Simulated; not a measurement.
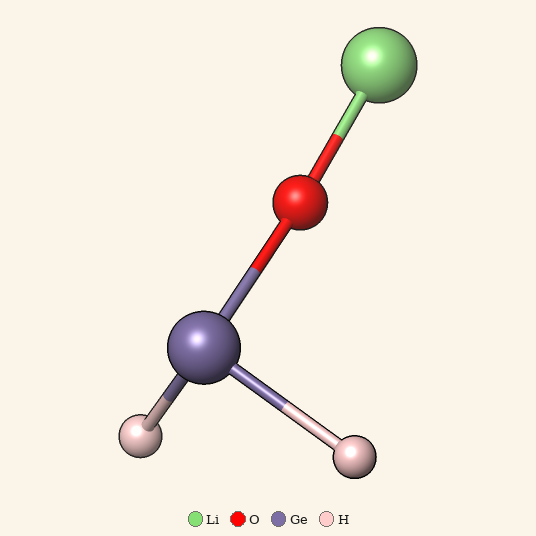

The picture comes from a calculation with the program.

A ball-and-stick model of a molecule.

State: neutral, doublet. Geometry: atoms displaced at random (about 0.1 Å) from a stationary point of GFN2-xTB.

Question: Which formula does it have?

Answer: GeH₂LiO, 5 atoms: 1 germanium, 2 hydrogen, 1 lithium and 1 oxygen.

Question: How many bonds of each kind are drawn?

Answer: 2 Ge–H, 1 Li–O, 1 Ge–O.

The CCSD(T)/def2-TZVPP run behind this (5 atoms in its input) needed 1.7 min of wall time on 4 threads (processor not recorded). The program was a development build.
